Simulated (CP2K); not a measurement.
# MNDO run of C5H10O (3,3-dimethyloxetane)

What is the energy change on altering one bond length of C5H10O (3,3-dimethyloxetane) at MNDO? 

The results are computed with CP2K 2026.2.

3 further runs of the same task are left out: 2 that didn't finish, 1 set aside as unsound or not needed.

## Step 1: The structure to begin with

The species is C5H10O (16 atoms), meant as a singlet with charge 0. As SMILES, `CC1(C)COC1`. The shape is that of a GFN2-xTB optimisation.

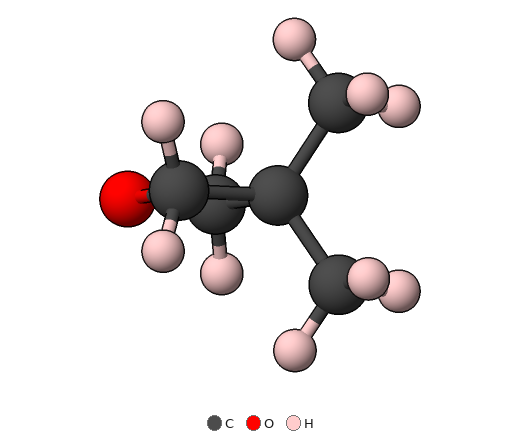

The structure, seen from a chosen angle (carbon dark grey, oxygen red, hydrogen pink).

## Step 2: A single-point energy at MNDO

The input, molecule.xyz:

```xyz
16

C     -0.656370    -1.120350     0.865980
C      0.032340    -0.043750     0.041670
C      1.537330    -0.061700     0.258900
C     -0.405260     0.018130    -1.433720
O     -0.975770     1.315190    -1.251200
C     -0.614830     1.351090     0.130740
H     -0.286390    -2.103680     0.582230
H     -1.732210    -1.097070     0.708940
H     -0.457210    -0.966820     1.924750
H      2.022170     0.708000    -0.337050
H      1.946240    -1.029210    -0.025940
H      1.766450     0.116720     1.307720
H      0.405790     0.030940    -2.167360
H     -1.157350    -0.717140    -1.733730
H     -1.493700     1.423580     0.777740
H      0.068770     2.176060     0.350310
```

The input, qs.inp:

```
&global
  project qs
  run_type ENERGY
  print_level MEDIUM
&end

&force_eval
  method Quickstep
  &dft
    charge 0
    multiplicity 1
    &qs
      method MNDO
      eps_default 1.0E-10
      &se
        &coulomb
          cutoff [angstrom] 50
          rc_range [angstrom] 0
        &end
        &exchange
          cutoff [angstrom] 50
          rc_range [angstrom] 0
        &end
      &end
    &end
    &poisson
      periodic NONE
      poisson_solver ANALYTIC
    &end
    # SCF settings
    &scf
      scf_guess ATOMIC
      eps_scf 1.0E-06
      max_scf 80
      added_mos 4
      &diagonalization
        algorithm STANDARD
      &end
      &mixing
        method DIRECT_P_MIXING
        alpha 0.4
      &end
    &end
    &print
      &moments
        periodic F
        reference COM
        max_moment 1
      &end
      &mo ON
        energies T
        occupation_numbers T
        ndigits 6
        &each
          qs_scf 0
        &end
        add_last NUMERIC
      &end
      &hirshfeld OFF
      &end
    &end
  &end
  # atoms, cell and kinds
  &subsys
    # box in angstrom
    &cell
      abc [angstrom] 11.8 12.3 12.1
      periodic NONE
    &end
    &topology
      coord_file_name molecule.xyz
      coord_file_format XYZ
      &center_coordinates
      &end
    &end
  &end
&end
```

Command:

```bash
$ OMP_NUM_THREADS=1 cp2k.psmp -i qs.inp > qs.out 2>&1
```

The program printed:

```text
CP2K| version string:                                       CP2K version 2026.2
[...]
 GLOBAL| Method name                                                        CP2K
[...]
 GLOBAL| Run type                                                         ENERGY
[...]
                             - Atoms:                                         16
[...]
                             - Spherical basis functions:                     34
[...]
 Number of electrons:                                                         36
[...]
     1 P_Mix/Diag. 0.40E+00    0.0     0.83836750       -29.2141980846 -2.92E+01
[...]
    15 DIIS/Diag.  0.11E-06    0.0     0.00000027       -40.5486956611 -1.16E-11
  *** SCF run converged in    15 steps ***
  Core-core repulsion energy [eV]:                           3432.86454382680449
  Core Hamiltonian energy [eV]:                             -1702.44439219649985
  Two-electron integral energy [eV]:                        -5667.61254829372228
  Electronic energy [eV]:                                   -4536.25066634336144
  Total energy [eV]:                                        -1103.38612251655672
  Atomic reference energy [eV]:                              1101.66303821218139
  Heat of formation [kcal/mol]:                               -39.73527116765514
[...]
 SE_DIPOLE| Moment [Debye]         -0.89747977       1.21326391      -1.15407205
 SE_DIPOLE| Derivative [a.u.]       0.00000000       0.00000000       0.00000000
 ENERGY| Total FORCE_EVAL ( QS ) energy [hartree]            -40.548695661088452
[...]
```

It took 0.46 s on 1 thread of Arm Neoverse N1, shared host; peak memory 0.14 GiB.

## Step 3: The distorted shape, same level

The input, molecule.xyz:

```xyz
16

C     -0.855521    -1.273873    -0.192745
C     -0.166811    -0.197273    -1.017055
C      1.338179    -0.215223    -0.799825
C     -0.604411    -0.135393    -2.492445
O     -1.174921     1.161667    -2.309925
C     -0.813981     1.197567    -0.927985
H     -0.485541    -2.257203    -0.476495
H     -1.931361    -1.250593    -0.349785
H     -0.457210    -0.966820     1.924750
H      1.823019     0.554477    -1.395775
H      1.747089    -1.182733    -1.084665
H      1.567299    -0.036803     0.248995
H      0.206639    -0.122583    -3.226085
H     -1.356501    -0.870663    -2.792455
H     -1.692851     1.270057    -0.280985
H     -0.130381     2.022537    -0.708415
```

The input, molecule.inp:

```
&global
   project_name molecule
   run_type ENERGY
   print_level MEDIUM
&end global

&force_eval
   method QS
   &dft
      charge 0
      multiplicity 1
      &qs
         method MNDO
         eps_default 1.0E-10
         &se
            &coulomb
               cutoff [angstrom] 50
               rc_range [angstrom] 0
            &end coulomb
            &exchange
               cutoff [angstrom] 50
               rc_range [angstrom] 0
            &end exchange
         &end se
      &end qs
      &poisson
         periodic NONE
         poisson_solver ANALYTIC
      &end poisson
      &scf
         scf_guess ATOMIC
         eps_scf 1.0E-06
         max_scf 80
         added_mos 4
         &diagonalization
            algorithm STANDARD
         &end diagonalization
         &mixing
            method DIRECT_P_MIXING
            alpha 0.4
         &end mixing
      &end scf
      &print
         &moments
            periodic F
            reference COM
            max_moment 1
         &end moments
         &mo ON
            energies T
            occupation_numbers T
            ndigits 6
            &each
               qs_scf 0
            &end each
            add_last NUMERIC
         &end mo
         &hirshfeld OFF
         &end hirshfeld
      &end print
   &end dft
   &subsys
      &cell
         abc [angstrom] 11.8 12.3 13.2
         periodic NONE
      &end cell
      &topology
         coord_file_name molecule.xyz
         coord_file_format XYZ
         &center_coordinates
         &end center_coordinates
      &end topology
   &end subsys
&end force_eval
```

Command:

```bash
$ OMP_NUM_THREADS=1 cp2k.psmp -i molecule.inp > molecule.out 2>&1
```

The program printed:

```text
CP2K| version string:                                       CP2K version 2026.2
[...]
 GLOBAL| Method name                                                        CP2K
[...]
 GLOBAL| Run type                                                         ENERGY
[...]
                             - Atoms:                                         16
[...]
                             - Spherical basis functions:                     34
[...]
 Number of electrons:                                                         36
[...]
     1 P_Mix/Diag. 0.40E+00    0.0     0.82347904       -29.3948852288 -2.94E+01
[...]
    15 DIIS/Diag.  0.21E-06    0.0     0.00000045       -40.3511014740 -1.91E-11
  *** SCF run converged in    15 steps ***
  Core-core repulsion energy [eV]:                           3388.25756507841606
  Core Hamiltonian energy [eV]:                             -1694.54529514549768
  Two-electron integral energy [eV]:                        -5583.44316235109727
  Electronic energy [eV]:                                   -4486.26687632104586
  Total energy [eV]:                                        -1098.00931124263025
  Atomic reference energy [eV]:                              1101.66303821218139
  Heat of formation [kcal/mol]:                                84.25695222169834
[...]
 SE_DIPOLE| Moment [Debye]         -0.77030065       1.22520980      -0.19157140
 SE_DIPOLE| Derivative [a.u.]       0.00000000       0.00000000       0.00000000
 ENERGY| Total FORCE_EVAL ( QS ) energy [hartree]            -40.351101473954493
[...]
```

It took 0.44 s on 1 thread of Arm Neoverse N1, shared host; peak memory 0.14 GiB.

## Step 4: What came out

Level: MNDO.

| quantity | value |
| --- | --- |
| first shape: total energy | -40.54870 Eh |
| first shape: dipole moment | 1.90 D |
| first shape: HOMO energy | -11.00 eV |
| first shape: LUMO energy | 2.79 eV |
| first shape: HOMO–LUMO gap | 13.79 eV |
| first shape: heat of formation | -39.7 kcal/mol |
| distorted shape: total energy | -40.35110 Eh |
| distorted shape: dipole moment | 1.46 D |
| distorted shape: HOMO energy | -9.23 eV |
| distorted shape: LUMO energy | -1.09 eV |
| distorted shape: HOMO–LUMO gap | 8.14 eV |
| distorted shape: heat of formation | 84.3 kcal/mol |
| energy change with the C1–H9 bond stretched from 1.088 to 2.176 Å | 5.377 eV |

One bond (distorted shape) is far stretched, which a spin-restricted single reference describes badly. With the C1–H9 bond stretched from 1.088 to 2.176 Å the energy rises by 5.38 eV (519 kJ/mol). The first shape isn't relaxed at this level, so the change isn't measured from a minimum. A restricted reference can't describe the breaking bond well at this length.
